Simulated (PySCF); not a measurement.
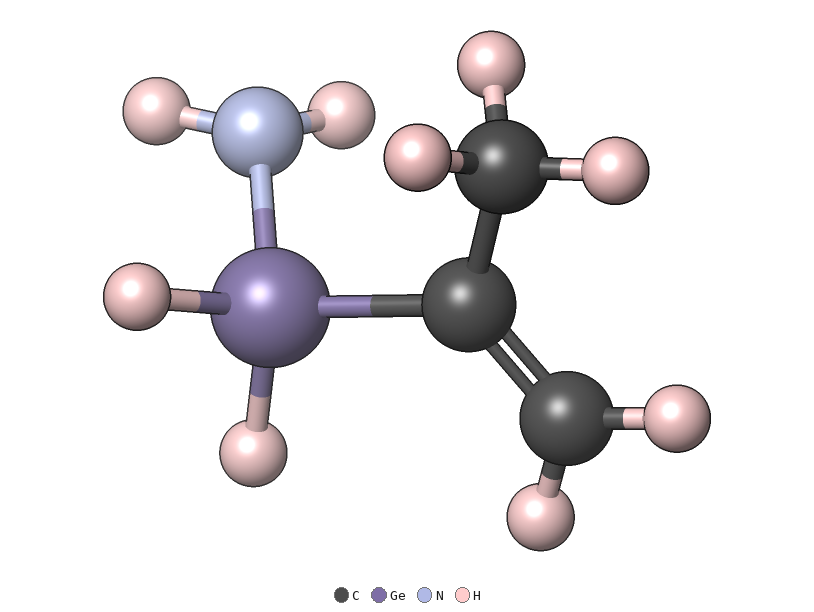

The geometry was computed by an optimisation with GFN2-xTB. No frequency run is at hand to confirm it as a minimum. Level of theory: CAM-B3LYP/def2-SVPD, gas phase (PySCF 2.14.0). Excitations: vertical, linear response.

Computed properties:

The species is C3H9GeN (`C=[C](C)[GeH2][NH2]`).
- dipole moment: 0.68 D
- HOMO energy (Kohn–Sham orbital): −8.63 eV
- LUMO energy (Kohn–Sham orbital): 0.85 eV
- HOMO–LUMO gap: 9.47 eV
- mean static polarisability: 75.5 bohr³
- lowest vertical singlet excitation: 6.15 eV
- its oscillator strength: 0.018
- brightest of the 8 lowest singlets: 7.07 eV
- its oscillator strength: 0.29

The geometry is semi-empirical. Around Ge such bond lengths and angles can be off by a tenth of an ångström or more and by several degrees, and values that hang on the shape move with them.

The TDDFT CAM-B3LYP/def2-SVPD run behind this (14 atoms in its input) took 83 s of wall time on one thread of Intel Xeon at 2.5 GHz, with a peak memory of 0.85 GiB. The host was shared, so the time is rough.
